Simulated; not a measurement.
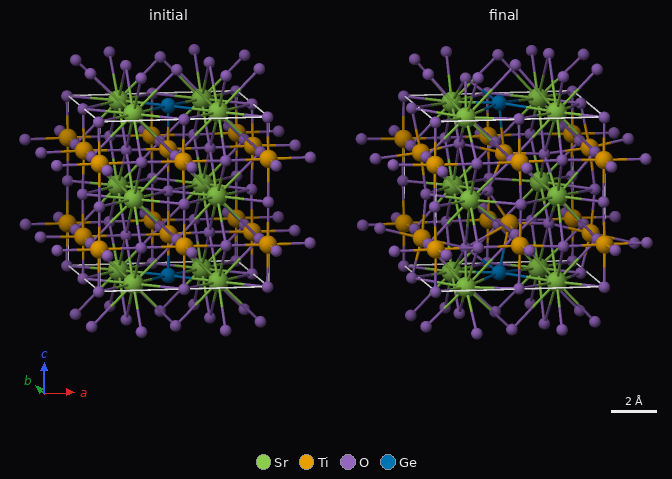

The structure of a defect cell of composition Sr8Ti8O23Ge (cell charge +1) before (left) and after (right) a relaxation, at one scale.

Style: ball-and-stick. Shown: the cell of the calculation (origin shifted), slightly off an axis.

The atoms of the start lie slightly off their symmetric places, so part of the fall in energy undoes that.

These are results of an electronic-structure code, DFT, PBEsol, PAW, plane waves, not measurements.

Input file:
```yaml
crystal:
  lattice:
    - [7.782821, 0.000000, 0.000000]
    - [0.000000, 7.782821, 0.000000]
    - [0.000000, 0.000000, 7.782821]
  atoms:
    - { symbol: Sr, position: [0.000479, 0.997532, 0.999752] }
    - { symbol: Sr, position: [0.998225, 0.997130, 0.501625] }
    - { symbol: Sr, position: [0.999824, 0.503333, 0.001606] }
    - { symbol: Sr, position: [0.004739, 0.506120, 0.502675] }
    - { symbol: Sr, position: [0.494874, 0.003282, 0.002414] }
    - { symbol: Sr, position: [0.501619, 0.998189, 0.498868] }
    - { symbol: Sr, position: [0.501047, 0.496899, 0.998291] }
    - { symbol: Sr, position: [0.497621, 0.503152, 0.498230] }
    - { symbol: Ti, position: [0.251116, 0.248271, 0.248364], spin: 0.333 }
    - { symbol: Ti, position: [0.254446, 0.253327, 0.746555], spin: 0.333 }
    - { symbol: Ti, position: [0.246801, 0.748560, 0.252160] }
    - { symbol: Ti, position: [0.253605, 0.749420, 0.751982] }
    - { symbol: Ti, position: [0.754018, 0.250273, 0.253243] }
    - { symbol: Ti, position: [0.747910, 0.244799, 0.747712] }
    - { symbol: Ti, position: [0.751796, 0.747524, 0.253050] }
    - { symbol: Ti, position: [0.749668, 0.751453, 0.747791] }
    - { symbol: O, position: [0.252349, 0.248976, 0.001016] }
    - { symbol: O, position: [0.252483, 0.749544, 0.000385] }
    - { symbol: O, position: [0.250557, 0.744165, 0.500302] }
    - { symbol: O, position: [0.745155, 0.249806, 0.996501] }
    - { symbol: O, position: [0.748221, 0.250599, 0.498678] }
    - { symbol: O, position: [0.750733, 0.750886, 0.998820] }
    - { symbol: O, position: [0.746479, 0.751073, 0.498139] }
    - { symbol: O, position: [0.003471, 0.247609, 0.249953] }
    - { symbol: O, position: [0.000782, 0.248285, 0.747429] }
    - { symbol: O, position: [0.001102, 0.757239, 0.253348] }
    - { symbol: O, position: [0.998047, 0.752651, 0.749868] }
    - { symbol: O, position: [0.498972, 0.250634, 0.247791] }
    - { symbol: O, position: [0.495845, 0.252508, 0.750945] }
    - { symbol: O, position: [0.497876, 0.749605, 0.249198] }
    - { symbol: O, position: [0.500984, 0.751572, 0.748841] }
    - { symbol: O, position: [0.247873, 0.995937, 0.246015] }
    - { symbol: O, position: [0.256583, 0.001635, 0.753668] }
    - { symbol: O, position: [0.252143, 0.505145, 0.254734] }
    - { symbol: O, position: [0.252454, 0.504057, 0.751992] }
    - { symbol: O, position: [0.751395, 0.001315, 0.254634] }
    - { symbol: O, position: [0.744825, 0.000865, 0.744815] }
    - { symbol: O, position: [0.749557, 0.499211, 0.251207] }
    - { symbol: O, position: [0.751224, 0.497674, 0.748880] }
    - { symbol: Ge, position: [0.251359, 0.246378, 0.504537], spin: 0.333 }
  symmetry: { detect: false }
kpoints:
  mp_grid: { grid: [1, 1, 1], shift: [0.25, 0.25, 0.25] }
hamiltonian:
  xc: pbesol
total_charge: 1
magnetization:
  spin_polarized: true
scf:
  occupations: { method: fermi_dirac, width: 0.01 }
relax:
  f_tol: 0.03
  max_steps: 80
  escape_saddle: false
  adjacent_minimum: "off"
output:
  forces: true
  eigenvalues: true
  populations: true
  charged_corrections: { epsilon: 300 }
```

Run as
```bash
dft run in.yaml --threads 7 --pin off --max-ram 13300MiB --runs-dir r --events-out ev --progress --plain
```

Q: What changed between the two?

A: The energy falls by 6.307 eV per cell of the calculation in 24 geometry steps. The largest force component goes from 16 to 0.014 eV/Å. The largest move is that of O17, 0.75 Å along −a. Largest moves by element: O 0.75 Å, Ti 0.55 Å, Ge 0.37 Å, Sr 0.32 Å. The cell stays as it was. Some distances before and after: O25–Ge40 2.716 → 1.910 Å, Sr2–Ti10 3.404 → 4.204 Å, Sr5–O17 2.687 → 3.483 Å, Sr7–O17 2.733 → 3.488 Å. Bond angles that change, for instance: Ti9–O17–Ti10 179.2° → 122.8°, O17–Ti10–Ge40 177.1° → 131.2°, Ti10–O25–Ti14 179.6° → 138.6°. The run took 3.4 min on 7 threads of Arm Neoverse-V2, peak memory 1.5 GiB.

Limits of the set-up: the periodic images lie only 7.8 Å apart, so the values are limited by the cell's size; the cell is charged, on a uniform background, and energies carry no finite-size correction.
